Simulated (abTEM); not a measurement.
# Diffracted beams against thickness: Cr₃GaN along [001]

Cr₃GaN (space group Pm3̄m, No. 221), with a = 3.836 Å. A parallel beam of 300 keV electrons enters along [001]; the intensities behind ever thicker crystals come from a multislice simulation (abTEM), averaged over 3 snapshots of vibrating atoms. Each diffracted beam stands for itself alone; its equivalents by symmetry are as strong.

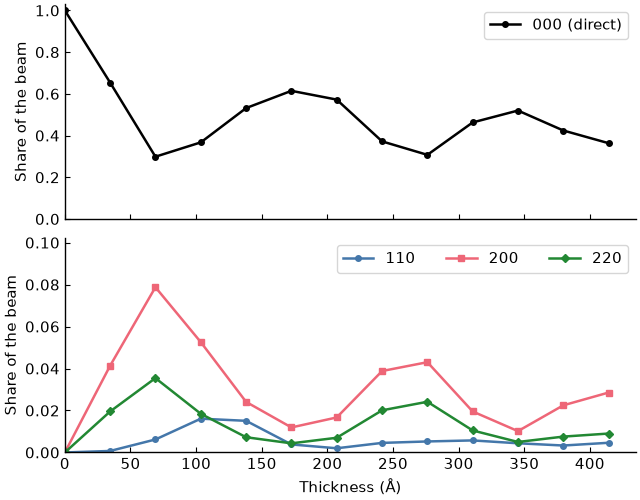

The direct beam falls to 30 % near 69 Å and is back at 61 % near 173 Å. This swing comes from repeated scattering: what leaves the direct beam returns to it further down. The strongest diffracted beam, 200, reaches 7.9 % at 69 Å. The structure is taken as given: this run doesn't tell whether it is the form that the compound takes at room conditions.

Measured cost: 22 s on 1 thread of Arm Neoverse V1, shared host (abTEM, diffraction pattern, Cr3GaN).
